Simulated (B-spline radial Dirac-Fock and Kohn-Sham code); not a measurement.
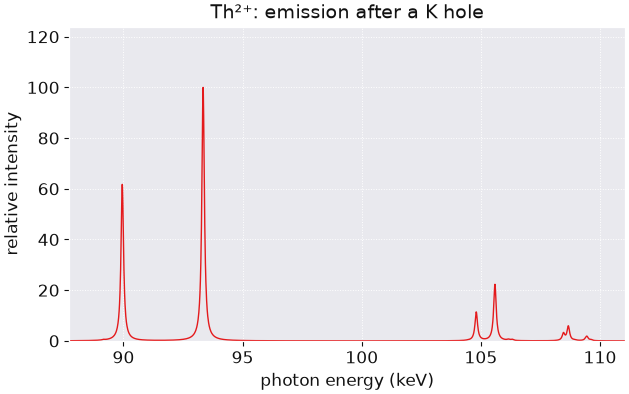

X-ray emission lines that fill a K (1s) hole, broadened by a Lorentzian of 130 eV full width. Multiplet splitting by the open shell is left out. The figure is for Th²⁺ ([Rn] 5f1 6d1), inside a Watson sphere of charge −2 and radius 3 Å that stands in for a crystal. Method: independent-particle rates on relativistic LDA orbitals of the hole state (multipoles to L = 3), energies from Dirac–Fock ΔSCF (computed with a B-spline radial atomic code).

**How far apart are K-L3 (Kα1) and K-L2 (Kα2), and what is their intensity ratio?**

3.39 keV apart, with K-L2 at 0.62 of the intensity of K-L3.

**Which line is the strongest, where is it and what share of the photons does it carry?**

K-L3 (Kα1) at 93.343 keV, 48.2 % of the radiative decays.
